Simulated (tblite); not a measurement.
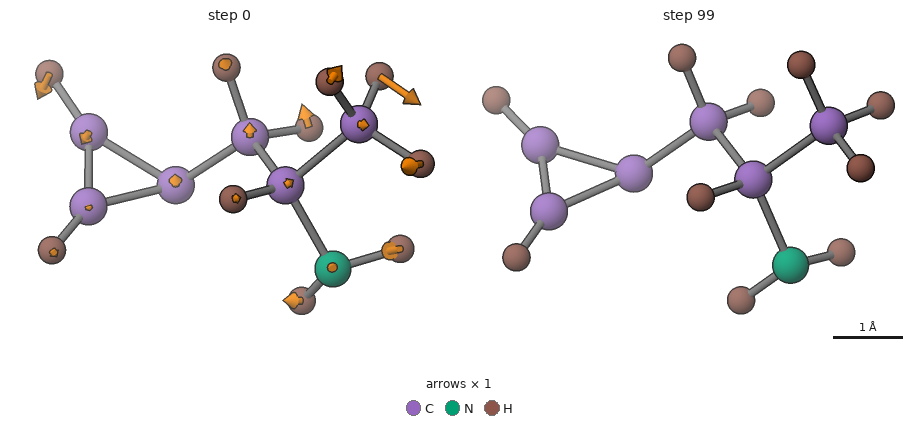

The structure of C6H10N (multiplicity 2) before (left) and after (right) a relaxation, at one scale. The orange arrows give the displacements, at their true length.

Style: ball-and-stick. Shown at a tilt.

All numbers below come from GFN2-xTB geometry optimisation, gas phase (tblite). 

> Summarise the run.

The largest move after the best rigid fit is that of an H atom, 0.77 Å. By element the largest moves are H 0.77 Å, C 0.25 Å, N 0.14 Å. Some distances before and after: H–N 1.068 → 1.016 Å, C–H 1.105 → 1.063 Å, C–C 1.505 → 1.542 Å, C–C 1.501 → 1.469 Å. Bond angles that change, for instance: C–C–C 113.6° → 130.0°, C–C–C 118.4° → 129.9°, C–C–H 113.7° → 108.3°. Among other motions, torsion angles change about C–C by about 35°, C–N by about 25°. Over 99 geometry steps the energy falls by 17.3 kcal/mol. Cost: 0.55 s on 1 thread of Arm Neoverse V1, with other jobs on the host.
